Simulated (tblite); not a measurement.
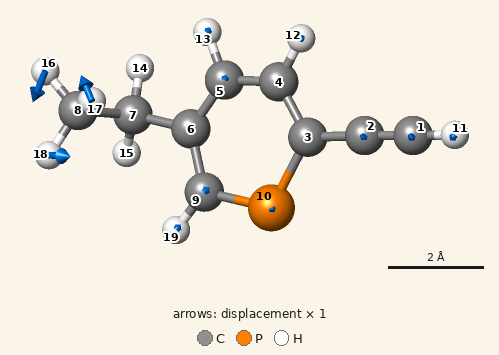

A relaxation of C9H9P. The starting structure is drawn; blue arrows show the displacements, at their true length. The two geometries are superimposed by the best rigid fit.

Style: ball-and-stick. Shown at a tilt.

Theory: tblite 0.8.0, GFN2-xTB geometry optimisation, gas phase. 

> Which element moves most?

Hydrogen: up to 0.76 Å, against 0.16 Å for carbon.

> Describe the change and its energy.

Over 68 geometry steps the energy falls by 15.1 kcal/mol. The largest move after the best rigid fit is that of H16, 0.76 Å. By element the largest moves are H 0.76 Å, C 0.16 Å, P 0.11 Å. Near-neighbour distances that change, for instance: C5–C6 1.345 → 1.392 Å, C8–H18 1.130 → 1.088 Å, C8–H16 1.121 → 1.087 Å, C7–C8 1.497 → 1.530 Å. Bond angles that change, for instance: C6–C9–P10 115.5° → 127.0°, C3–P10–C9 110.5° → 99.8°, C4–C3–P10 116.1° → 124.1°. Among other motions, torsion angles change about C7–C8 by about 40°.

Cost: the GFN2-xTB geometry optimisation behind this (19 atoms in its input) took 0.44 s of wall time on one thread of Arm Neoverse V2, with a peak memory of 0.18 GiB. The host was shared with other jobs, which can slow a run.
